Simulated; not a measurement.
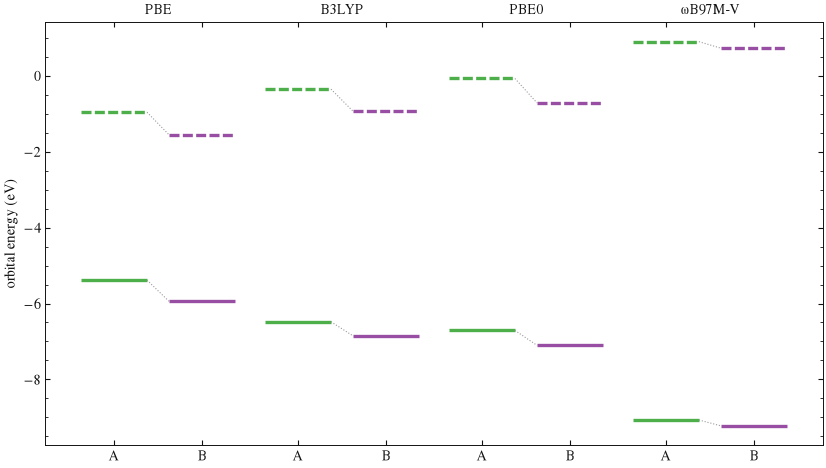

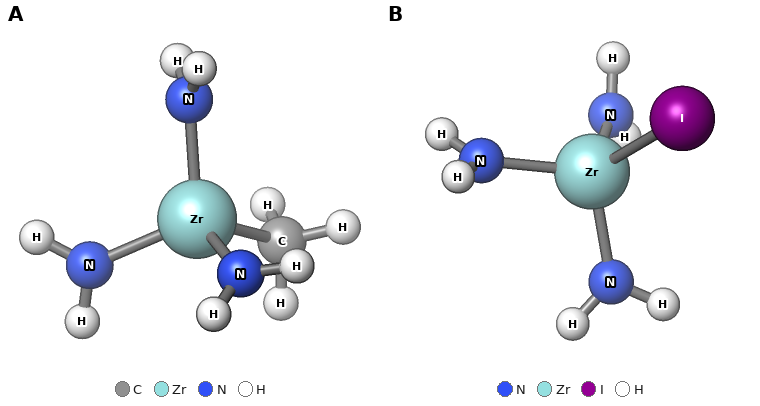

One change: A, CH₉N₃Zr (SMILES [CH3][Zr]([NH2])([NH2])[NH2]), becomes B, ZrN₃H₆I (SMILES [NH2][Zr]([NH2])([NH2])[I]). CH₃ on Zr is replaced by I. HOMO (solid) and LUMO (dashed) computed in def2-TZVPP at PBE0-D4/def2-TZVP geometries, both minima by their frequencies, gas phase. Empty levels above zero depend strongly on the basis.

### What does the change do to HOMO and LUMO?

PBE: the HOMO falls by 0.56 eV, the LUMO falls by 0.60 eV, and the separation goes from 4.42 to 4.39 eV. B3LYP: the HOMO falls by 0.37 eV, the LUMO falls by 0.58 eV, and the separation goes from 6.12 to 5.91 eV. PBE0: the HOMO falls by 0.39 eV, the LUMO falls by 0.64 eV, and the separation goes from 6.63 to 6.38 eV. ωB97M-V: the HOMO falls by 0.15 eV, the LUMO falls by 0.17 eV, and the separation goes from 9.96 to 9.94 eV.

### Do the functionals agree on the effect?

They agree on the direction for both levels; the HOMO shift lies between −0.56 and −0.15 eV and the LUMO shift between −0.64 and −0.17 eV, while the separations themselves differ by up to 5.6 eV between functionals.

Note: core potentials past krypton; spin-orbit coupling is left out, and with I it can shift these values.
